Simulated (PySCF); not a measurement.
# Geometry relaxation of C2H7FSi

System: C2H7FSi.
Method: PBE0-D3(BJ)/def2-SVPD geometry optimisation, gas phase (PySCF 2.14.0).

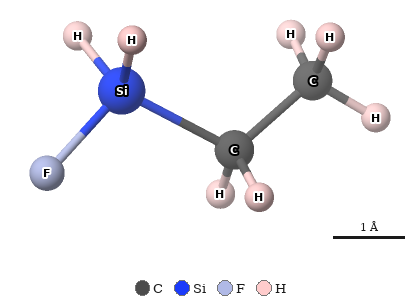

**Figure 1.** The starting structure (ball-and-stick view, seen at a tilt).

Input
```
{"job": {"xc": "PBE0", "basis": "def2-SVPD", "d3": "d3bj", "grid": 2, "kind": "geom"}, "charge": 0, "multiplicity": 1}
C     -1.405649     0.357125     0.056747
C     -0.251301    -0.594831    -0.242046
Si     1.452729     0.144032     0.137378
F      2.551026    -0.979662    -0.231685
H     -1.412128     0.634908     1.108343
H     -1.318356     1.267952    -0.531634
H     -2.361873    -0.107982    -0.177634
H     -0.391420    -1.511096     0.336611
H     -0.297782    -0.890128    -1.293076
H      1.780003     1.275877    -0.718836
H      1.654751     0.403804     1.555831
```

The first line tells a small driver script what to run in PySCF; the rest is the geometry in Å.

Run on 1 CPU thread, shared host.

Launched with:
```bash
OMP_NUM_THREADS=1 python <driver script> task.json out
```

Log
```
step   0  E = -469.29089916  max force = 0.021941
step   1  E = -469.29393218  max force = 0.004765
step   2  E = -469.29420623  max force = 0.001777
step   3  E = -469.29422221  max force = 0.000387
step   4  E = -469.29422355  max force = 0.000125
optimisation converged
```

Trajectory as extended XYZ (Å, eV, eV/Å), 5 frames, from step=0 to step=4
```
11
Properties=species:S:1:pos:R:3:forces:R:3 step=0 energy=-12770.05581
C    -1.4057    0.3571    0.0568    0.3589  -0.1911  -0.0560
C    -0.2513   -0.5948   -0.2420    0.1205   0.5246   0.2127
Si    1.4527    0.1440    0.1374   -1.1283  -0.5902  -0.2983
F     2.5510   -0.9797   -0.2317    0.8469  -0.8251  -0.2661
H    -1.4121    0.6349    1.1083   -0.1150   0.1667   0.3974
H    -1.3184    1.2679   -0.5316   -0.0743   0.3863  -0.1941
H    -2.3619   -0.1080   -0.1776   -0.3300  -0.0829  -0.0507
H    -0.3914   -1.5111    0.3366    0.1674  -0.2858   0.1775
H    -0.2978   -0.8901   -1.2931    0.1917  -0.0954  -0.3061
H     1.7800    1.2759   -0.7188    0.0082   0.6703  -0.2677
H     1.6547    0.4038    1.5558   -0.0460   0.3227   0.6513
11
Properties=species:S:1:pos:R:3:forces:R:3 step=1 energy=-12770.13834
C    -1.3831    0.4191    0.0763   -0.0153   0.0776   0.0316
C    -0.2953   -0.6010   -0.2486    0.0868  -0.2450  -0.0865
Si    1.4454   -0.0015    0.0903   -0.0744   0.1650   0.0499
F     2.5566   -1.1608   -0.2866   -0.1806   0.1171   0.0346
H    -1.3734    0.7055    1.1388    0.0105  -0.0005  -0.0133
H    -1.2726    1.3408   -0.5148    0.0114  -0.0112   0.0095
H    -2.3811    0.0106   -0.1414    0.0323   0.0189   0.0084
H    -0.4542   -1.5266    0.3303    0.0057   0.0107  -0.0197
H    -0.3524   -0.8957   -1.3103    0.0059  -0.0040   0.0249
H     1.7554    1.2063   -0.7304    0.0623  -0.0577  -0.0361
H     1.6179    0.3370    1.5337    0.0552  -0.0707  -0.0033
11
Properties=species:S:1:pos:R:3:forces:R:3 step=2 energy=-12770.14580
C    -1.3792    0.4173    0.0758   -0.0202   0.0200   0.0066
C    -0.2961   -0.6089   -0.2516    0.0166  -0.0914  -0.0318
Si    1.4314    0.0128    0.0946    0.0031   0.0624   0.0227
F     2.5314   -1.1504   -0.2836   -0.0160  -0.0046  -0.0028
H    -1.3638    0.7036    1.1379    0.0037  -0.0008   0.0011
H    -1.2623    1.3380   -0.5148    0.0039   0.0005  -0.0016
H    -2.3797    0.0165   -0.1394   -0.0068   0.0131   0.0039
H    -0.4518   -1.5346    0.3270    0.0093   0.0151   0.0045
H    -0.3497   -0.9042   -1.3126    0.0078   0.0140   0.0071
H     1.7615    1.2083   -0.7347    0.0005  -0.0128  -0.0103
H     1.6215    0.3353    1.5387   -0.0018  -0.0157   0.0004
11
Properties=species:S:1:pos:R:3:forces:R:3 step=3 energy=-12770.14624
C    -1.3783    0.4167    0.0754    0.0027  -0.0006   0.0002
C    -0.2957   -0.6123   -0.2527   -0.0146  -0.0199  -0.0086
Si    1.4287    0.0161    0.0959    0.0014   0.0180   0.0072
F     2.5270   -1.1483   -0.2825    0.0092  -0.0099  -0.0030
H    -1.3599    0.7028    1.1375    0.0011   0.0001   0.0012
H    -1.2581    1.3371   -0.5152    0.0015   0.0009  -0.0010
H    -2.3812    0.0213   -0.1381   -0.0008   0.0004  -0.0003
H    -0.4494   -1.5371    0.3269    0.0025   0.0062   0.0066
H    -0.3472   -0.9064   -1.3137    0.0023   0.0086  -0.0004
H     1.7594    1.2089   -0.7366   -0.0023  -0.0019  -0.0017
H     1.6180    0.3348    1.5406   -0.0031  -0.0019   0.0000
11
Properties=species:S:1:pos:R:3:forces:R:3 step=4 energy=-12770.14627
C    -1.3777    0.4165    0.0751    0.0023   0.0013   0.0008
C    -0.2960   -0.6133   -0.2531   -0.0055  -0.0064  -0.0032
Si    1.4282    0.0165    0.0962   -0.0012   0.0027   0.0011
F     2.5273   -1.1477   -0.2816    0.0056  -0.0030  -0.0004
H    -1.3586    0.7025    1.1372   -0.0005   0.0004   0.0001
H    -1.2564    1.3367   -0.5155   -0.0003   0.0005  -0.0001
H    -2.3812    0.0224   -0.1382    0.0000  -0.0002  -0.0005
H    -0.4494   -1.5375    0.3274    0.0007   0.0016   0.0030
H    -0.3470   -0.9066   -1.3143    0.0006   0.0029  -0.0009
H     1.7580    1.2089   -0.7369   -0.0007   0.0001  -0.0003
H     1.6159    0.3351    1.5412   -0.0011   0.0003   0.0003
```

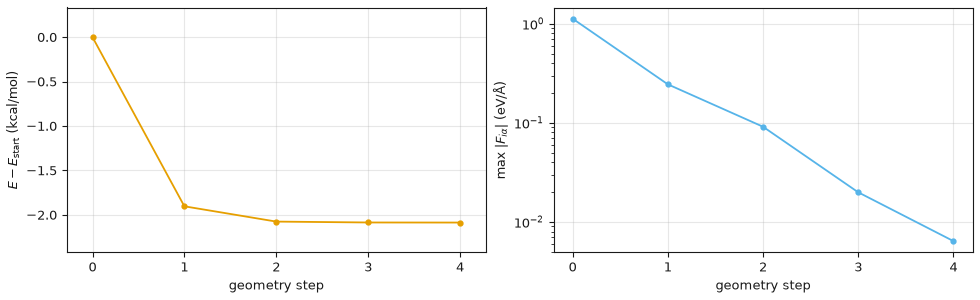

**Figure 2.** Progress of the relaxation, step by step (steps are counted from 0).

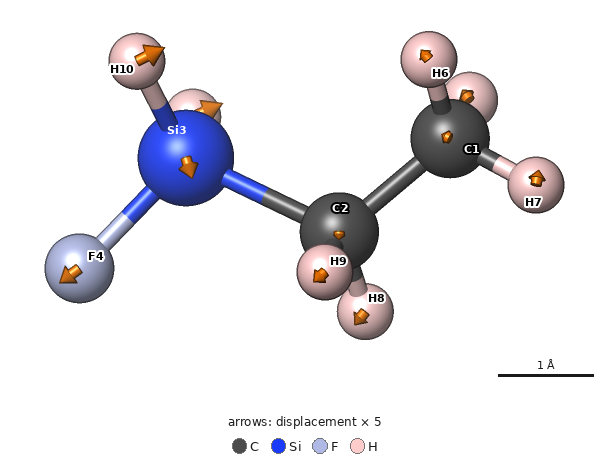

**Figure 3.** The starting structure with the displacements as orange arrows, magnified 5 times (ball-and-stick view, seen at a tilt). The two geometries are laid on each other by the best rigid fit. After 4 geometry steps the energy has fallen by 2.09 kcal/mol. The largest force component goes from 1.1 to 0.0064 eV/Å. H11 moves most after the best rigid fit: 0.072 Å. By element the largest moves are H 0.072 Å, F 0.054 Å, Si 0.049 Å, C 0.023 Å. Among the contacts that change: Si3–H10 1.456 → 1.492 Å, Si3–F4 1.614 → 1.645 Å, C2–Si3 1.896 → 1.869 Å, C1–H5 1.088 → 1.100 Å. Among the angles that change: H10–Si3–H11 113.8° → 110.0°, C2–Si3–F4 107.1° → 109.6°, F4–Si3–H10 104.7° → 106.8°. (Atoms are counted from 1 in the order of the input.)

Summary

```csv
quantity,value
outcome,converged
total energy,−469.294224 hartree
dipole moment,2.16 D
point group,Cs
wall time,55 s
peak memory,0.57 GiB
```

Hardware: one thread of Arm Neoverse N1. The machine was shared with other jobs.
